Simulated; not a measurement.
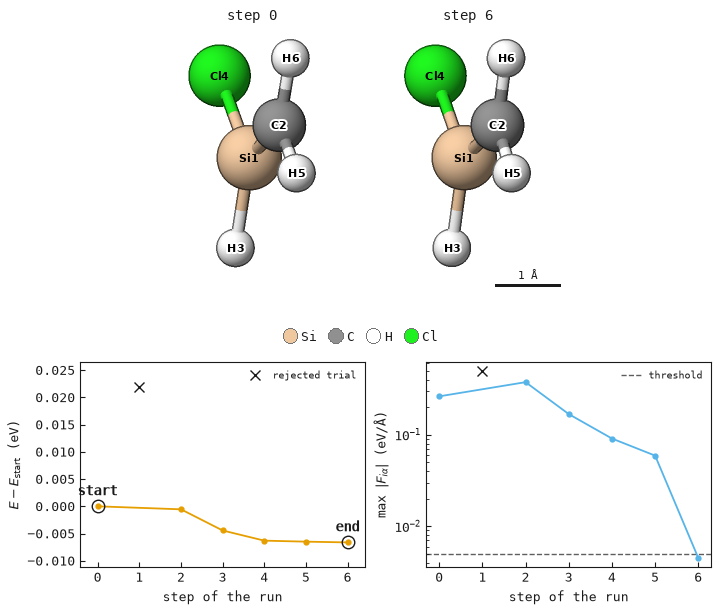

First and last geometry of a relaxation of CH₃ClSi, with the history of the run. The picture is a ball-and-stick view, seen from a free direction.

It is one of the separated products of a reaction.

All numbers below come from an electronic-structure code, RKS PBE0-D4/def2-TZVP.

The input:
```yaml
crystal:
  periodic: [false, false, false]
  atoms:
    - {symbol: Si, position_ang: [-0.552368, 0.987500, 0.457623]}
    - {symbol: C, position_ang: [0.913072, 0.323725, -0.073637]}
    - {symbol: H, position_ang: [-1.490017, 1.747730, -0.383993]}
    - {symbol: Cl, position_ang: [-1.294316, 0.713082, 2.315941]}
    - {symbol: H, position_ang: [1.263165, 0.543997, -1.076828]}
    - {symbol: H, position_ang: [1.595152, -0.214949, 0.572453]}
basis:
  gaussian: {orbitals: def2-TZVP}
hamiltonian: {xc: pbe0, dispersion: d4}
relax: {f_tol: 0.005, max_steps: 200}
```

Command:
```bash
dft run in.yaml --threads 4 --pin off --events-out ev --progress --plain --max-ram 9574MiB
```

**Did the run converge, and what did it change?**

It converged. The energy falls by 0.007 eV in 5 accepted moves (6 points after the start). Largest force component: 0.26 eV/Å at the start, 0.0045 eV/Å at the end. The line search rejected the trial step at point 1 of the run, counted from 0. C2 moves most after the best rigid fit: 0.035 Å. Largest moves by element: C 0.035 Å, Si 0.021 Å, H 0.015 Å, Cl 0.009 Å. Some distances before and after: Si1–Cl4 2.020 → 2.030 Å, Si1–C2 1.694 → 1.689 Å. Cost: 8.5 s on 4 threads of Intel Xeon Platinum 8375C @ 2.90GHz, with other jobs on the host.

| step | E − E(0), eV | largest force component, eV/Å | note |
| --- | --- | --- | --- |
| 0 | 0.0000 | 0.2621 |  |
| 1 | 0.0220 | 0.4943 | rejected |
| 2 | -0.0006 | 0.3743 |  |
| 3 | -0.0044 | 0.1676 |  |
| 4 | -0.0063 | 0.0907 |  |
| 5 | -0.0065 | 0.0590 |  |
| 6 | -0.0066 | 0.0045 |  |
